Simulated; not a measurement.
**AsH5OSi···H2: density, localisation and related maps**

Input file:

```
crystal:
  periodic: [false, false, false]
  atoms:
    - {symbol: Si, position_ang: [-1.487329, 0.558436, 0.598336]}
    - {symbol: H, position_ang: [2.542021, 1.600549, -0.158798]}
    - {symbol: H, position_ang: [-2.554813, 0.499408, -0.442435]}
    - {symbol: H, position_ang: [-1.932575, -0.240415, 1.777240]}
    - {symbol: O, position_ang: [-0.438811, 1.674251, 0.677076]}
    - {symbol: H, position_ang: [1.304439, -1.338515, 0.428314]}
    - {symbol: As, position_ang: [0.075889, -1.198703, -0.425161]}
    - {symbol: H, position_ang: [1.838397, 1.724652, 0.074152]}
    - {symbol: H, position_ang: [-0.067438, -2.639462, -0.866337]}
    - {symbol: H, position_ang: [0.720221, -0.640200, -1.662187]}
basis:
  gaussian: {orbitals: def2-TZVPP}
hamiltonian: {xc: pbe0, dispersion: d4}
output: {orbitals: {seedname: orbitals}}
```

Launched as:

```sh
dft run in.yaml --threads 4 --pin off --events-out ev --progress --plain --max-ram 9574MiB
```

The reactant side of a reaction path; geometry: PBE0-D4/def2-TZVP.

All numbers below come from an electronic-structure code, RKS PBE0-D4/def2-TZVPP.

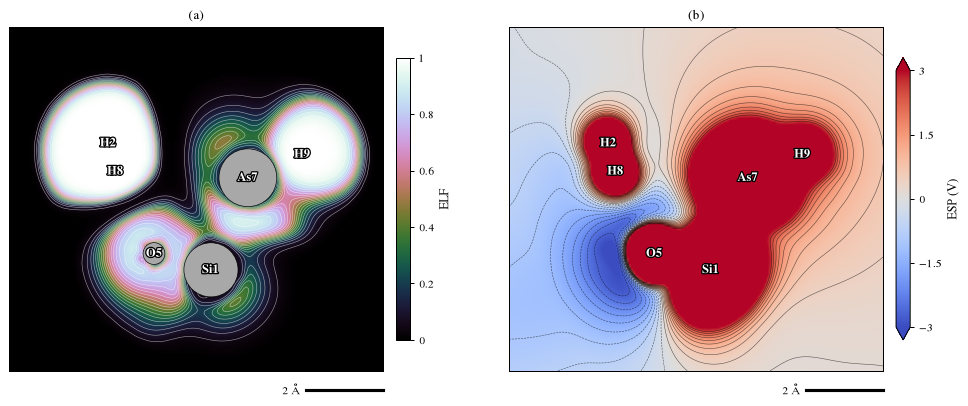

Figure 1. (a) ELF; (b) molecular electrostatic potential on the plane of atoms Si1, As7 and H9. Grey discs cover the atomic cores in the ELF map.

Q: What does the map show?

A:
- The plane passes through Si, H, O and As nuclei.
- O5···H8 (2.36 Å): the ELF dips to about 0.05 between them (a weak contact between the two molecules).
- Si–O (1.53 Å): the ELF peaks at about 0.80 between the atoms; a polar covalent bond.
- Si–As (2.56 Å): the ELF peaks at about 0.90 between the atoms; a shared electron pair.
- H–H (0.75 Å): the ELF peaks at about 1 between the atoms.
- As–H (1.51 Å): the ELF climbs to about 1 towards the hydrogen, as it does in any bond to H.
- The ELF also peaks beside O5, away from the bonds: lone-pair regions.
- Outside the dense part of the complex the potential is most negative (−3.2 V) near O5.

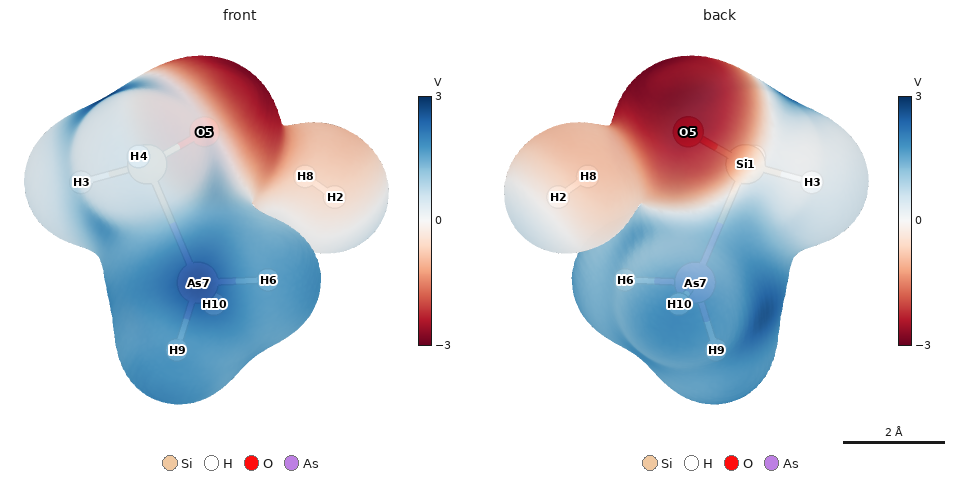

Figure 2. The electrostatic potential painted on the density surface at 0.004 e/bohr³, seen from the front and from behind; red is negative and blue positive.

Q: Which sites attract a positive test charge, and which a negative one?

A: A positive charge is drawn to the negative regions and a negative charge to the positive ones. The most negative region (about −2.8 V) lies over O5, the most positive (about +2.6 V) over Si1 and As7. O5 is a likely acceptor of a hydrogen bond.

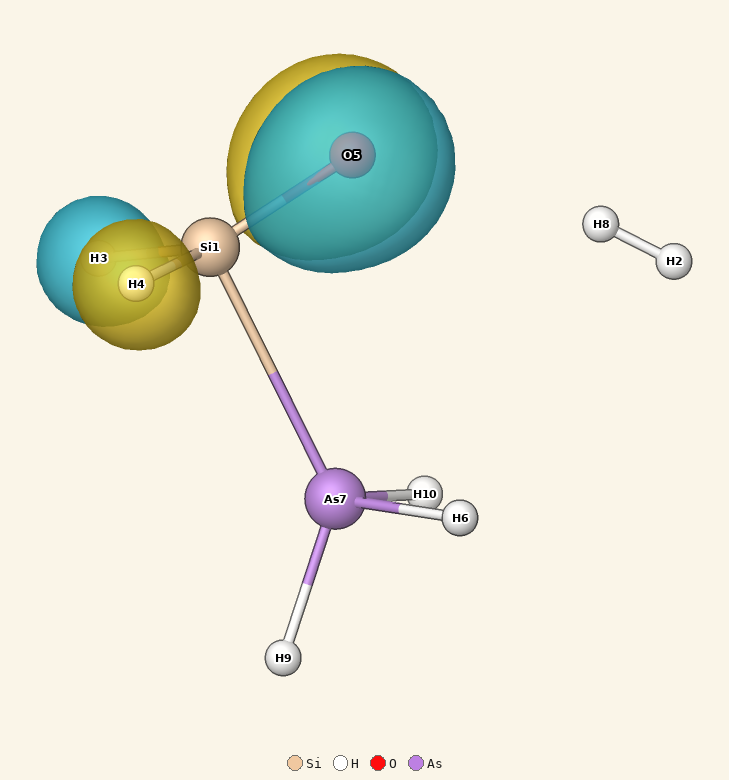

Figure 3. The HOMO at ±0.15 Å⁻³ᐟ² (yellow and cyan are the two phases), seen across its widest extent.

Q: What is the character of this orbital?

A: By Hirshfeld shares it lies mainly on O5 (about 70 %), H4 (about 5 %) and H3 (about 5 %); largely a lone pair of O5. Its energy is −7.24 eV.

Run time: the PBE0-D4/def2-TZVPP run behind this (10 atoms in its input) took 2.3 s on 4 threads of Arm Neoverse V1. The host was shared, so the time is rough. The program was a development build.
